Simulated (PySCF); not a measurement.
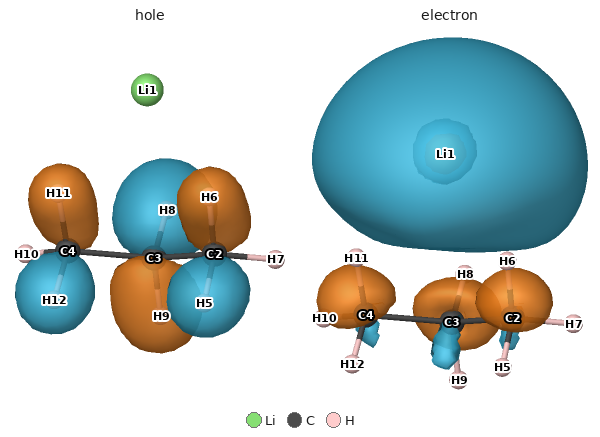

C3H8Li, charge +1, SMILES `[Li+].CCC`. Leading natural transition orbital pair of S₁ (CIS singlet states); the surfaces enclose about 70 % of each orbital's density.

Level of theory: HF/def2-SVP (PySCF), at a geometry from GFN2-xTB. The pair's geometry is semi-empirical, so its contact may be too short or too long. GFN2-xTB bond lengths at metals and heavier atoms can be off by up to 0.1 Å and shapes distorted, which carries into these values. Without diffuse functions Rydberg states are missing, so the states' numbers hold for this basis only.

Input

```python
import numpy as np
from pyscf import gto, scf, dft, tdscf
from pyscf.scf import atom_ks, atom_hf
from scipy.linalg import block_diag

def solve(mol, dm0=None, hcore=None):
    mf = scf.UHF(mol) if mol.spin else scf.RHF(mol)
    mf = mf.density_fit(auxbasis='def2-universal-jkfit')
    mf.conv_tol, mf.max_cycle = 1e-8, 80
    if hcore is not None:
        mf.get_hcore = lambda *args: hcore
    mf.kernel(dm0)
    if not mf.converged:
        mf = mf.newton().run(mf.mo_coeff, mf.mo_occ, max_cycle=30)
    assert mf.converged, 'SCF not converged'
    return mf

mol = gto.M(atom='''
Li    -0.00666     2.45376    -0.10689
C      1.26445    -0.23358     0.26828
C      0.00121    -0.38634    -0.56821
C     -1.26333    -0.23819     0.26815
H      1.29470    -0.99946     1.03983
H      1.29897     0.75861     0.76863
H      2.15322    -0.34491    -0.34849
H     -0.00005     0.35793    -1.39154
H      0.00315    -1.38175    -1.01658
H     -2.15162    -0.35275    -0.34871
H     -1.30152     0.75387     0.76849
H     -1.29087    -1.00417     1.03970
''', basis='def2-svp', charge=1, spin=0, verbose=4)
mf = solve(mol)
td = mf.TDA()
td.nstates, td.singlet, td.conv_tol = 5, True, 1e-5
td.kernel()
td.analyze()
x, y = np.array([p[0] for p in td.xy]), np.array([p[1] + 0 * p[0] for p in td.xy])
f, mu = td.oscillator_strength(), td.transition_dipole()
nto = [td.get_nto(state=i + 1, verbose=4) for i in range(len(td.e))]
# spherically averaged free atoms, for the promolecule
atm = scf.atom_hf.get_atm_nrhf(mol)
pro = block_diag(*[(atm[a[0]][2] * atm[a[0]][3]) @ atm[a[0]][2].T for a in mol._atom])
np.savez('result.npz', e=td.e, f=f, ok=td.converged, w=[n[0] for n in nto], nto=[n[1] for n in nto], x=x, y=y, c=mf.mo_coeff, occ=mf.mo_occ, eps=mf.mo_energy, pro=pro, mu=mu)
```

Run with:

```sh
OMP_NUM_THREADS=1 python input.py
```

The run took 34 s on 1 thread of Arm Neoverse V1, on a shared host, peak memory 0.32 GiB.

Where does the state lie, and where do hole and electron sit?

8.84 eV (140 nm), f = 0.022, partly diffuse acceptor orbital, which a basis without diffuse functions describes poorly; the leading pair carries 97 %; hole on C3 (25 %), H8 (18 %) and C2 and C4 (12 % each), electron on Li1 (68 %), H8 (7 %) and C3 (6 %) (atom shares of so diffuse an orbital are rough); their centroids lie 2.4 Å apart. In canonical orbitals it is mainly HOMO → LUMO (73 %). The HOMO–LUMO gap is 13.19 eV.
